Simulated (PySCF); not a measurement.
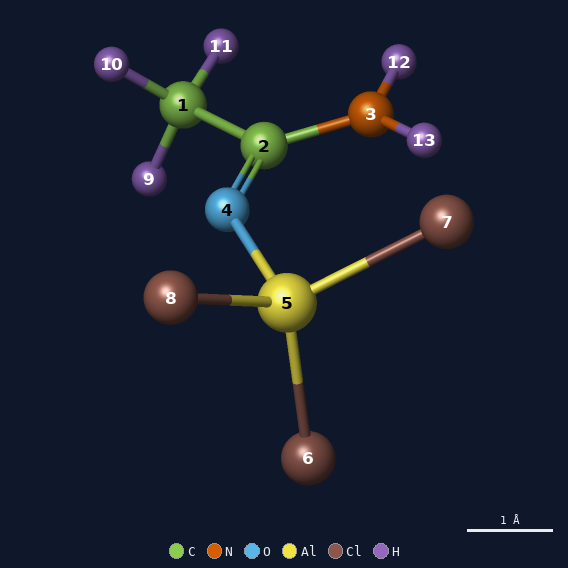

The atoms are numbered. Computed geometry: PBE0-D3(BJ)/def2-SVP optimisation. No frequency run is at hand to confirm it as a minimum.

List the bonds and their lengths.

```
   bond  length (Å)
  C1–C2       1.490
  C1–H9       1.100
 C1–H10       1.099
 C1–H11       1.097
  C2–N3       1.319
  C2–O4       1.255
 N3–H12       1.010
 N3–H13       1.029
 O4–Al5       1.859
Al5–Cl6       2.114
Al5–Cl7       2.165
Al5–Cl8       2.106
```

The PBE0-D3(BJ)/def2-SVP geometry optimisation behind this (13 atoms in its input) took 3.8 min (wall time) on one thread of Arm Neoverse V2, with a peak memory of 0.65 GiB. The host was shared with other jobs, which can slow a run.
